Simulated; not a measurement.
# Run report: C₂H₃FSi, geometry relaxation

The run: geometry relaxation of C₂H₃FSi. Method and program: r2SCAN/def2-SVP, RKS.

Figures and captions count atoms from 1; the log counts them from 0 in places.

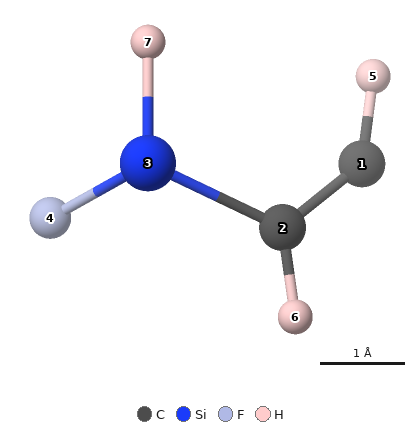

The input geometry (ball-and-stick view, seen on its broad side; atoms are numbered from 1 in the order of the input). Bond lengths as drawn: C–C 1.31 Å, C–H 1.08 to 1.09 Å, C–Si 1.85 Å, F–Si 1.59 Å and H–Si 1.47 Å.

### Key numbers

| quantity | value |
| --- | --- |
| outcome | converged |
| total energy | −466.989910 hartree |
| basis functions | 75 |
| largest force | 0.010 eV/Å |
| SCF solution under orbital rotations | stable |
| dipole moment | 1.55 D |
| hardware | 1 thread of Arm Neoverse V2, 24 GiB of memory available, shared host |
| wall time | 74 s |
| peak memory | 0.14 GiB |

### The input
```yaml
crystal:
  periodic: [false, false, false]
  atoms:
    - {symbol: C, position_ang: [0.855200, 0.475100, 1.494400]}
    - {symbol: C, position_ang: [0.948700, 0.119800, 0.241900]}
    - {symbol: Si, position_ang: [-0.602400, -0.240700, -0.691900]}
    - {symbol: F, position_ang: [-0.719900, 0.713400, -1.955600]}
    - {symbol: H, position_ang: [0.063700, 0.635800, 2.215100]}
    - {symbol: H, position_ang: [1.921500, 0.036900, -0.245900]}
    - {symbol: H, position_ang: [-1.802600, -0.074200, 0.146400]}
basis:
  gaussian: {orbitals: def2-SVP}
magnetization: {spin_polarized: false}
hamiltonian: {xc: {name: r2SCAN}}
relax: {}
```

Launch command:
```bash
dft run job.yaml --threads 1 --pin off --max-ram 3480MiB --events-out events.jsonl --progress --plain --runs-dir runs
```

### What the program printed
```
The last accepted step is kept in runs//last_step.txt (removed where the run ends without a failure and the disk answers)
Functional definition: r2SCAN
  name "r2SCAN"
  parameter k0 = 0.174
  parameter k1 = 0.065
  parameter a1 = 4.9479
  exchange = r2scan_x(k0 = k0, k1 = k1, a1 = a1)
  correlation = r2scan_c
834 factors; their error is unknown
mean field evaluation 1: about -12692.1714 eV, gradient 6.2e1 eV
mean field evaluation 2: about -12606.6880 eV, gradient 1.6e2 eV
mean field evaluation 4: about -12700.3285 eV, gradient 3.7e1 eV
mean field evaluation 8: about -12705.1945 eV, gradient 9.3e-1 eV
mean field evaluation 16: about -12705.1441 eV, gradient 1.4e-3 eV
mean field -12705.14413593 eV, -466.9054351393 hartree, gradient 1.1e-5 eV, S^2 0.000000; 0 other end points of the search recorded, 0 dependent functions left out
the calculation of the forces begins
reference -12705.14414416 eV, -466.9054354417 hartree; 19, 19 occupied and 56, 56 virtual orbitals, 834 factors
relax step   1: F+E_penalty+E_count = -12705.14413593 eV  Δ(F+E_penalty+E_count) = +0.000e0 eV  max|allowed force component| = 1.741e0 eV/Å  Δτ_max = 0.0000 Å  (32 SCF iters, accepted)
these checks for a lower state are left out or cut short: starts, cluster_reference, orbital_swaps, neighbouring_geometries, increment
834 factors; their error is unknown
mean field -12705.34136848 eV, -466.9126833020 hartree, gradient 2.2e-5 eV, S^2 0.000000; 0 other end points of the search recorded, 0 dependent functions left out
[... from here on the field's lines of each further geometry are left out, up to the last ...]
relax step   2: F+E_penalty+E_count = -12705.34136848 eV  Δ(F+E_penalty+E_count) = -1.972e-1 eV  max|allowed force component| = 1.635e0 eV/Å  Δτ_max = 0.1960 Å  (38 SCF iters, accepted)
relax step   3: F+E_penalty+E_count = -12705.51145769 eV  Δ(F+E_penalty+E_count) = -1.701e-1 eV  max|allowed force component| = 1.158e0 eV/Å  Δτ_max = 0.1942 Å  (31 SCF iters, accepted)
relax step   4: F+E_penalty+E_count = -12705.65169819 eV  Δ(F+E_penalty+E_count) = -1.402e-1 eV  max|allowed force component| = 1.314e0 eV/Å  Δτ_max = 0.1951 Å  (31 SCF iters, accepted)
relax step   5: F+E_penalty+E_count = -12705.70935555 eV  Δ(F+E_penalty+E_count) = -5.766e-2 eV  max|allowed force component| = 1.061e0 eV/Å  Δτ_max = 0.1949 Å  (32 SCF iters, accepted)
relax step   6: F+E_penalty+E_count = -12705.73808865 eV  Δ(F+E_penalty+E_count) = -2.873e-2 eV  max|allowed force component| = 8.701e-1 eV/Å  Δτ_max = 0.0860 Å  (30 SCF iters, accepted)
relax step   7: F+E_penalty+E_count = -12705.77274209 eV  Δ(F+E_penalty+E_count) = -3.465e-2 eV  max|allowed force component| = 3.589e-1 eV/Å  Δτ_max = 0.1219 Å  (31 SCF iters, accepted)
relax step   8: F+E_penalty+E_count = -12705.78552469 eV  Δ(F+E_penalty+E_count) = -1.278e-2 eV  max|allowed force component| = 2.526e-1 eV/Å  Δτ_max = 0.0696 Å  (31 SCF iters, accepted)
relax step   9: F+E_penalty+E_count = -12705.81595479 eV  Δ(F+E_penalty+E_count) = -3.043e-2 eV  max|allowed force component| = 3.645e-1 eV/Å  Δτ_max = 0.0732 Å  (31 SCF iters, accepted)
relax step  10: F+E_penalty+E_count = -12705.85584067 eV  Δ(F+E_penalty+E_count) = -3.989e-2 eV  max|allowed force component| = 1.342e0 eV/Å  Δτ_max = 0.1957 Å  (36 SCF iters, accepted)
relax step  11: F+E_penalty+E_count = -12705.94773190 eV  Δ(F+E_penalty+E_count) = -9.189e-2 eV  max|allowed force component| = 1.522e0 eV/Å  Δτ_max = 0.2000 Å  (37 SCF iters, accepted)
relax step  12: F+E_penalty+E_count = -12706.20741487 eV  Δ(F+E_penalty+E_count) = -2.597e-1 eV  max|allowed force component| = 1.098e0 eV/Å  Δτ_max = 0.1948 Å  (31 SCF iters, accepted)
relax step  13: F+E_penalty+E_count = -12706.58885919 eV  Δ(F+E_penalty+E_count) = -3.814e-1 eV  max|allowed force component| = 1.417e0 eV/Å  Δτ_max = 0.1913 Å  (37 SCF iters, accepted)
relax step  14: F+E_penalty+E_count = -12707.02731916 eV  Δ(F+E_penalty+E_count) = -4.385e-1 eV  max|allowed force component| = 1.048e0 eV/Å  Δτ_max = 0.1953 Å  (37 SCF iters, accepted)
relax step  15: F+E_penalty+E_count = -12707.35170451 eV  Δ(F+E_penalty+E_count) = -3.244e-1 eV  max|allowed force component| = 1.087e0 eV/Å  Δτ_max = 0.2000 Å  (29 SCF iters, accepted)
relax step  16: F+E_penalty+E_count = -12707.43168850 eV  Δ(F+E_penalty+E_count) = -7.998e-2 eV  max|allowed force component| = 6.179e-1 eV/Å  Δτ_max = 0.1657 Å  (29 SCF iters, accepted)
relax step  17: F+E_penalty+E_count = -12707.43984113 eV  Δ(F+E_penalty+E_count) = -8.153e-3 eV  max|allowed force component| = 3.259e-1 eV/Å  Δτ_max = 0.0209 Å  (31 SCF iters, accepted)
relax step  18: F+E_penalty+E_count = -12707.44271111 eV  Δ(F+E_penalty+E_count) = -2.870e-3 eV  max|allowed force component| = 3.215e-2 eV/Å  Δτ_max = 0.0182 Å  (31 SCF iters, accepted)
relax step  19: F+E_penalty+E_count = -12707.44280585 eV  Δ(F+E_penalty+E_count) = -9.474e-5 eV  max|allowed force component| = 1.247e-2 eV/Å  Δτ_max = 0.0045 Å  (32 SCF iters, accepted)
the calculation of the forces begins
reference -12707.44282759 eV, -466.9899104998 hartree; 19, 19 occupied and 56, 56 virtual orbitals, 834 factors
relax step  20: F+E_penalty+E_count = -12707.44281917 eV  Δ(F+E_penalty+E_count) = -1.331e-5 eV  max|allowed force component| = 7.565e-3 eV/Å  Δτ_max = 0.0013 Å  (22 SCF iters, accepted)
834 factors; their error is unknown
mean field evaluation 160: about -12707.4985 eV, gradient 1.8e-1 eV
```

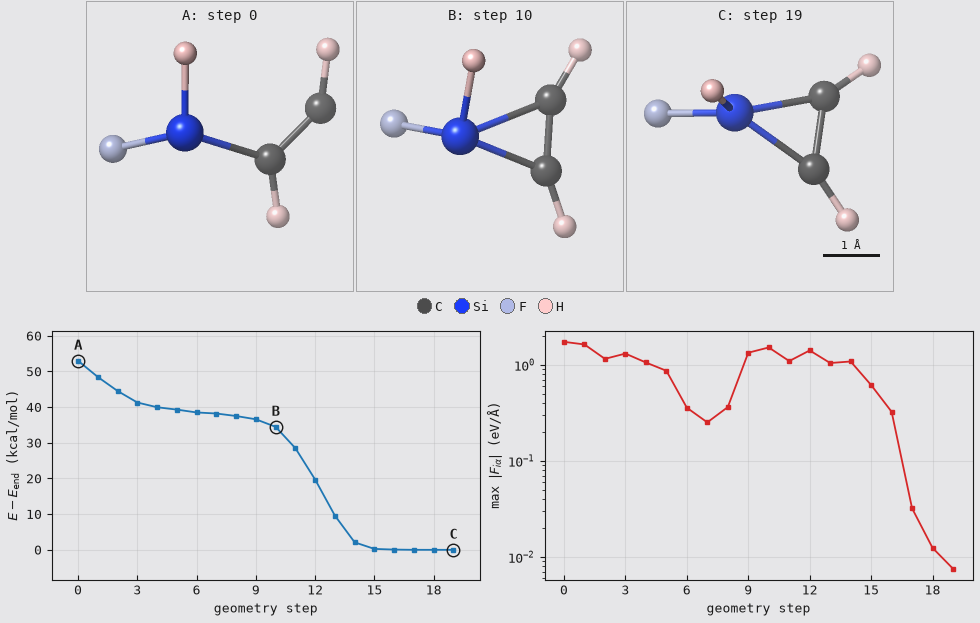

Frames of the relaxation (ball-and-stick view, seen at a tilt) above the curves, on which the letters mark them (the first geometry is step 0 here and step 1 in the log).

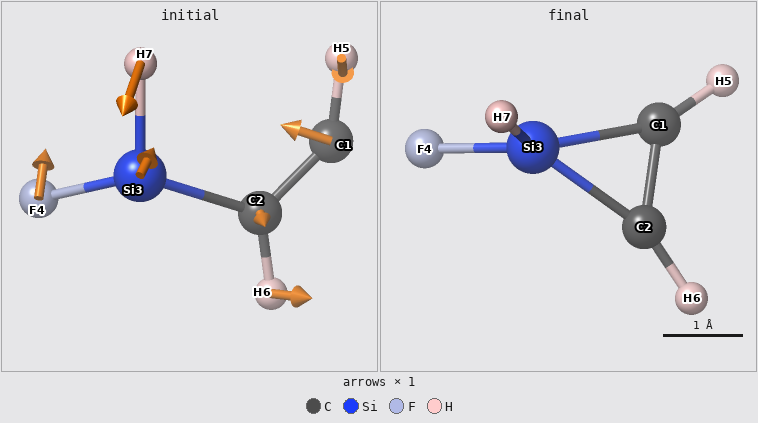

Before (left) and after (right) the relaxation, at one scale (ball-and-stick view, seen at a tilt). The orange arrows give the displacements, at true length. The atom that moves furthest after the best rigid fit is H7 (0.97 Å). Largest moves by element: H 0.97 Å, F 0.71 Å, C 0.69 Å, Si 0.52 Å. Among the contacts that change: C1–Si3 2.723 → 1.795 Å, C2–Si3 1.846 → 1.795 Å, C1–C2 1.305 → 1.356 Å, Si3–F4 1.588 → 1.626 Å. New bonds form: C1–Si3 (2.72 → 1.80 Å). Among the angles that change: C1–C2–Si3 118.6° → 67.8°, Si3–C2–H6 120.5° → 158.1°, C2–Si3–H7 112.0° → 126.1°. The energy falls by 53.0 kcal/mol in 19 geometry steps. The largest force component goes from 1.7 to 0.0076 eV/Å. (Atoms are counted from 1 in the order of the input.)

```
mean field -12707.44281917 eV, -466.9899101903 hartree, gradient 7.0e-6 eV, S^2 0.000000; 1 other end points of the search recorded, 0 dependent functions left out
the calculation of the forces begins
reference -12707.44282759 eV, -466.9899104998 hartree; 19, 19 occupied and 56, 56 virtual orbitals, 834 factors
Total energy: -12707.44282759 eV, -466.9899104998 hartree
Atom 0 at     0.328997     0.682453     1.054569 Å, force     0.000298     0.000982     0.000310 eV/Å
Atom 1 at     1.058943    -0.079579     0.203329 Å, force     0.000553     0.000005    -0.000314 eV/Å
Atom 2 at    -0.643033     0.101896    -0.338836 Å, force    -0.000091    -0.007565     0.006056 eV/Å
Atom 3 at    -1.060305     1.078371    -1.570558 Å, force    -0.000016     0.002878    -0.002629 eV/Å
Atom 4 at     0.557104     1.222890     1.980325 Å, force     0.000737     0.000942    -0.000153 eV/Å
Atom 5 at     2.107780    -0.395997     0.172014 Å, force     0.000383     0.001219    -0.000403 eV/Å
Atom 6 at    -1.685286    -0.943934    -0.296444 Å, force    -0.001865     0.001539    -0.002867 eV/Å
Dipole moment:     0.142210    -0.144883     0.251611 e Å
```

### Trajectory as extended XYZ (Å, eV, eV/Å), 20 frames, from step=1 to step=20
```
7
Properties=species:S:1:pos:R:3:forces:R:3 step=1 energy=-12705.14414
C     0.8552    0.4751    1.4944   -0.8114   0.7671  -0.7496
C     0.9487    0.1198    0.2419    1.7406  -0.4645   0.7362
Si   -0.6024   -0.2407   -0.6919    0.1036  -1.1397   0.6381
F    -0.7199    0.7134   -1.9556   -0.3705   1.1579  -1.2225
H     0.0637    0.6358    2.2151   -0.3541  -0.3009   0.4881
H     1.9215    0.0369   -0.2459    0.1346  -0.1983  -0.3779
H    -1.8026   -0.0742    0.1464   -0.4428   0.1784   0.4876
7
Properties=species:S:1:pos:R:3:forces:R:3 step=2 energy=-12705.34137
C     0.7945    0.6420    1.4116   -0.7766  -1.6062  -1.4503
C     1.0040   -0.0057    0.2502    0.7559   1.4887   1.6351
Si   -0.5849   -0.2733   -0.6957    0.0145  -0.4075   0.7707
F    -0.7465    0.7912   -1.8957   -0.1223   0.4915  -0.5189
H    -0.0332    0.5742    2.1592    0.2690   0.2922  -0.4761
H     1.9835    0.0007   -0.2505   -0.1439  -0.2632  -0.1178
H    -1.7532   -0.0630    0.2253    0.0035   0.0044   0.1574
7
Properties=species:S:1:pos:R:3:forces:R:3 step=3 energy=-12705.51146
C     0.7759    0.5931    1.3897   -1.1578  -0.7699  -0.9443
C     1.0502    0.0036    0.2342    0.8357   0.7670   1.0521
Si   -0.5636   -0.2670   -0.6719   -0.0796  -0.0680   0.4081
F    -0.7949    0.8365   -1.8413   -0.0995   0.2649  -0.2091
H    -0.1570    0.6132    2.0147    0.6153   0.1175  -0.3511
H     2.0455   -0.0400   -0.2340   -0.2190  -0.2440  -0.0379
H    -1.6919   -0.0734    0.3129    0.1049  -0.0676   0.0821
7
Properties=species:S:1:pos:R:3:forces:R:3 step=4 energy=-12705.65170
C     0.7108    0.5915    1.3137   -1.3136  -0.1789   0.2137
C     1.1020    0.0019    0.2228    0.8829   0.1215   0.0319
Si   -0.5349   -0.2514   -0.6540   -0.2917   0.0975  -0.0163
F    -0.8515    0.9207   -1.7604    0.0188  -0.0578   0.2091
H    -0.2725    0.6535    1.8627    0.8991   0.1402  -0.3843
H     2.1152   -0.1254   -0.1949   -0.3518  -0.0631   0.0611
H    -1.6049   -0.1247    0.4145    0.1564  -0.0594  -0.1154
7
Properties=species:S:1:pos:R:3:forces:R:3 step=5 energy=-12705.70936
C     0.6635    0.5815    1.2622   -1.0611   0.0553  -0.0345
C     1.1381   -0.0164    0.2152    0.5582   0.0659   0.1621
Si   -0.5150   -0.2621   -0.6627   -0.3273   0.4141  -0.1912
F    -0.8947    1.0309   -1.6284    0.1345  -0.4049   0.3757
H    -0.3399    0.7787    1.7295    0.9888  -0.1035  -0.2265
H     2.1574   -0.2051   -0.1603   -0.3595   0.0239   0.1197
H    -1.5452   -0.2413    0.4489    0.0665  -0.0508  -0.2052
7
Properties=species:S:1:pos:R:3:forces:R:3 step=6 energy=-12705.73809
C     0.6430    0.6051    1.2140   -0.8701   0.0354   0.2607
C     1.1533   -0.0349    0.2182    0.3859   0.0551  -0.0759
Si   -0.5109   -0.2603   -0.6536   -0.2292   0.2550  -0.1481
F    -0.8938    1.0729   -1.5533    0.0927  -0.3236   0.2460
H    -0.3458    0.8171    1.6822    0.8013  -0.0090  -0.1694
H     2.1715   -0.2332   -0.1452   -0.2679   0.0112   0.0776
H    -1.5532   -0.3005    0.4421    0.0872  -0.0242  -0.1908
7
Properties=species:S:1:pos:R:3:forces:R:3 step=7 energy=-12705.77274
C     0.6339    0.6137    1.1978   -0.3589  -0.1029  -0.1006
C     1.1614   -0.0276    0.2150    0.0942   0.0049   0.0779
Si   -0.5066   -0.2556   -0.6636   -0.0399   0.0598  -0.0128
F    -0.9087    1.1107   -1.4836    0.0016  -0.0901   0.0438
H    -0.3026    0.9059    1.6810    0.2719   0.0361   0.0383
H     2.1713   -0.2799   -0.1228   -0.0959   0.0469   0.0203
H    -1.5844   -0.4010    0.3806    0.1270   0.0452  -0.0668
7
Properties=species:S:1:pos:R:3:forces:R:3 step=8 energy=-12705.78552
C     0.5977    0.5947    1.1954   -0.2526  -0.1254  -0.0943
C     1.1440   -0.0405    0.2256    0.2431   0.0924  -0.1105
Si   -0.5034   -0.2437   -0.6949    0.0053  -0.1637  -0.0478
F    -0.9193    1.1119   -1.5214    0.0151   0.0133   0.0645
H    -0.2879    0.9202    1.7331    0.1649   0.0582   0.0920
H     2.1492   -0.2834   -0.1253    0.0253   0.0504   0.0873
H    -1.5162   -0.3931    0.3919   -0.2012   0.0748   0.0087
7
Properties=species:S:1:pos:R:3:forces:R:3 step=9 energy=-12705.81596
C     0.5638    0.5692    1.1766   -0.3645  -0.0469  -0.0905
C     1.1471   -0.0434    0.2193    0.0897   0.1394   0.0366
Si   -0.5037   -0.2555   -0.7121    0.0514  -0.2121  -0.0424
F    -0.9262    1.1103   -1.5121    0.0272   0.1439  -0.0526
H    -0.2494    0.9556    1.7844    0.2900  -0.0352   0.0008
H     2.1578   -0.2789   -0.1151    0.0809   0.0080   0.0333
H    -1.5252   -0.3912    0.3634   -0.1749   0.0028   0.1148
7
Properties=species:S:1:pos:R:3:forces:R:3 step=10 energy=-12705.85584
C     0.4412    0.5001    1.1090   -1.3415   0.8079   0.9393
C     1.1446   -0.0441    0.1995   -0.0223   0.0448   0.2332
Si   -0.5183   -0.2855   -0.7591    0.2787   0.0402   0.1219
F    -0.9086    1.1234   -1.5050    0.0064   0.1132  -0.1740
H    -0.1409    1.0427    1.9220    1.2261  -0.9534  -1.2675
H     2.1741   -0.2671   -0.0901   -0.0040   0.0260  -0.0362
H    -1.5278   -0.4034    0.3282   -0.1432  -0.0786   0.1832
7
Properties=species:S:1:pos:R:3:forces:R:3 step=11 energy=-12705.94773
C     0.2739    0.4907    0.9997   -0.0621   0.3392   0.9080
C     1.1376   -0.0242    0.2172    0.8272  -0.4327  -0.4933
Si   -0.4718   -0.2439   -0.6476   -1.5216   0.3488  -0.2478
F    -0.8308    1.0848   -1.5585   -0.0684  -0.2074  -0.1097
H     0.0006    0.9593    1.9262    0.1219   0.4388   0.4216
H     2.1609   -0.2007   -0.0923    0.3839  -0.0615   0.2280
H    -1.6062   -0.4000    0.3598    0.3190  -0.4252  -0.7067
7
Properties=species:S:1:pos:R:3:forces:R:3 step=12 energy=-12706.20742
C     0.2774    0.5257    1.0249   -0.2563   0.1810   0.4135
C     1.1375   -0.0317    0.2372    0.0050  -0.3299  -0.7666
Si   -0.5173   -0.1828   -0.6502   -0.2121   0.8794   1.0980
F    -0.8798    1.1032   -1.6223   -0.0815  -0.4557   0.1378
H     0.1522    1.0243    1.9967    0.1840   0.0264  -0.3055
H     2.1770   -0.2281   -0.0360    0.0792  -0.0780   0.2504
H    -1.6827   -0.5445    0.2540    0.2817  -0.2233  -0.8276
7
Properties=species:S:1:pos:R:3:forces:R:3 step=13 energy=-12706.58886
C     0.2766    0.5640    1.0263   -0.2036   0.2573   0.3442
C     1.1477   -0.0363    0.2402   -0.2105  -0.3993  -1.0970
Si   -0.5280   -0.0849   -0.5583   -0.5844   1.2127   1.4169
F    -0.9262    1.0917   -1.6641    0.0812  -0.8387   0.4846
H     0.2705    1.0550    2.0176    0.2038   0.0026  -0.4064
H     2.1946   -0.2572    0.0072    0.0632  -0.0930   0.4003
H    -1.7710   -0.6662    0.1356    0.6504  -0.1416  -1.1426
7
Properties=species:S:1:pos:R:3:forces:R:3 step=14 energy=-12707.02732
C     0.2934    0.6116    1.0383    0.1917   0.3297   0.6937
C     1.1397   -0.0415    0.2261   -0.5315  -0.2645  -1.0476
Si   -0.5651    0.0202   -0.4462   -0.9782   0.6563   0.4042
F    -0.9597    1.0653   -1.6915    0.2023  -0.9593   0.9493
H     0.3841    1.0891    2.0358    0.1351   0.0026  -0.4702
H     2.1948   -0.2911    0.0503   -0.0574  -0.0587   0.4435
H    -1.8229   -0.7876   -0.0084    1.0381   0.2940  -0.9729
7
Properties=species:S:1:pos:R:3:forces:R:3 step=15 energy=-12707.35170
C     0.3273    0.6586    1.0424    0.1455  -0.1328  -0.0974
C     1.1002   -0.0681    0.1867    0.0275   0.2102   0.2815
Si   -0.5913    0.0702   -0.3899   -1.0872   0.4474  -0.0638
F    -1.0527    1.0707   -1.6238    0.3185  -0.5741   0.5697
H     0.4762    1.1627    2.0139    0.1546  -0.0833  -0.3341
H     2.1613   -0.3569    0.1527   -0.1511  -0.0456   0.0165
H    -1.7569   -0.8711   -0.1776    0.5923   0.1782  -0.3724
7
Properties=species:S:1:pos:R:3:forces:R:3 step=16 energy=-12707.43169
C     0.3359    0.6874    1.0509   -0.4254   0.2453   0.3481
C     1.0582   -0.0759    0.2158    0.0358  -0.3275  -0.6179
Si   -0.6541    0.1065   -0.3371    0.5845   0.1330   0.1521
F    -1.0638    1.0751   -1.5749   -0.0271   0.0540  -0.0350
H     0.5562    1.2174    1.9816    0.0165   0.0935   0.0683
H     2.1022   -0.4017    0.1675    0.0503  -0.0041   0.0583
H    -1.6704   -0.9426   -0.2995   -0.2346  -0.1941   0.0261
7
Properties=species:S:1:pos:R:3:forces:R:3 step=17 energy=-12707.43984
C     0.3267    0.6853    1.0517    0.2282  -0.1804  -0.1944
C     1.0607   -0.0827    0.1963   -0.0707   0.2099   0.3259
Si   -0.6378    0.1014   -0.3430   -0.1220   0.0401  -0.0153
F    -1.0745    1.0807   -1.5658    0.0403   0.0005  -0.0178
H     0.5590    1.2240    1.9792   -0.0142  -0.0346  -0.0462
H     2.1103   -0.4014    0.1852   -0.0358   0.0097  -0.0515
H    -1.6802   -0.9412   -0.2992   -0.0259  -0.0452  -0.0008
7
Properties=species:S:1:pos:R:3:forces:R:3 step=18 energy=-12707.44271
C     0.3290    0.6833    1.0546    0.0170  -0.0243  -0.0226
C     1.0591   -0.0780    0.2017   -0.0321   0.0153   0.0270
Si   -0.6442    0.1032   -0.3383    0.0322   0.0035  -0.0118
F    -1.0585    1.0772   -1.5737   -0.0061  -0.0080   0.0177
H     0.5560    1.2202    1.9826    0.0041   0.0082  -0.0018
H     2.1076   -0.3962    0.1709   -0.0032   0.0048  -0.0006
H    -1.6848   -0.9436   -0.2934   -0.0120   0.0004  -0.0080
7
Properties=species:S:1:pos:R:3:forces:R:3 step=19 energy=-12707.44281
C     0.3294    0.6831    1.0542   -0.0032  -0.0038  -0.0028
C     1.0593   -0.0793    0.2032   -0.0045   0.0010   0.0001
Si   -0.6427    0.1022   -0.3393    0.0022  -0.0062   0.0125
F    -1.0616    1.0784   -1.5705    0.0026   0.0043  -0.0047
H     0.5568    1.2226    1.9806    0.0023   0.0022  -0.0008
H     2.1077   -0.3970    0.1727    0.0027   0.0023  -0.0016
H    -1.6847   -0.9439   -0.2964   -0.0021   0.0002  -0.0026
7
Properties=species:S:1:pos:R:3:forces:R:3 step=20 energy=-12707.44282
C     0.3290    0.6825    1.0546    0.0003   0.0010   0.0003
C     1.0589   -0.0796    0.2033    0.0006   0.0000  -0.0003
Si   -0.6430    0.1019   -0.3388   -0.0001  -0.0076   0.0061
F    -1.0603    1.0784   -1.5706    0.0000   0.0029  -0.0026
H     0.5571    1.2229    1.9803    0.0007   0.0009  -0.0002
H     2.1078   -0.3960    0.1720    0.0004   0.0012  -0.0004
H    -1.6853   -0.9439   -0.2964   -0.0019   0.0015  -0.0029
```
